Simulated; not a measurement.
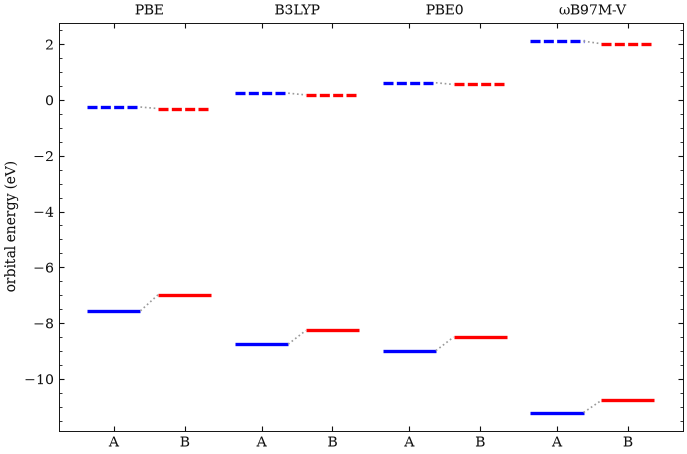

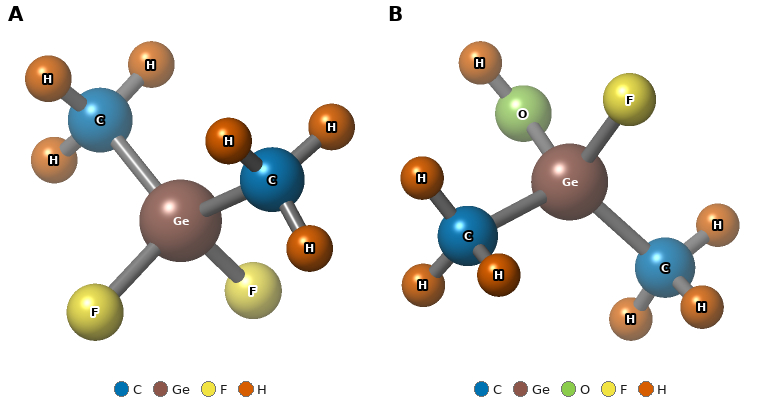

One change: A, C₂H₆F₂Ge (SMILES [CH3][Ge]([CH3])([F])[F]), becomes B, C₂H₇FGeO (SMILES [CH3][Ge]([CH3])([OH])[F]). F on Ge is replaced by OH. HOMO (solid) and LUMO (dashed) computed in def2-TZVPP at PBE0-D4/def2-TZVP geometries, both minima by their frequencies, gas phase. Empty levels above zero depend strongly on the basis.

What does the change do to HOMO and LUMO?

Answer. PBE: the HOMO rises by 0.58 eV, the LUMO falls by 0.05 eV, and the separation goes from 7.31 to 6.67 eV. B3LYP: the HOMO rises by 0.49 eV, the LUMO falls by 0.06 eV, and the separation goes from 9.00 to 8.44 eV. PBE0: the HOMO rises by 0.49 eV, the LUMO falls by 0.06 eV, and the separation goes from 9.60 to 9.06 eV. ωB97M-V: the HOMO rises by 0.43 eV, the LUMO falls by 0.09 eV, and the separation goes from 13.31 to 12.79 eV.

Do the functionals agree on the effect?

Answer. They agree on the direction for both levels; the HOMO shift lies between 0.43 and 0.58 eV and the LUMO shift between −0.09 and −0.05 eV, while the separations themselves differ by up to 6.1 eV between functionals.
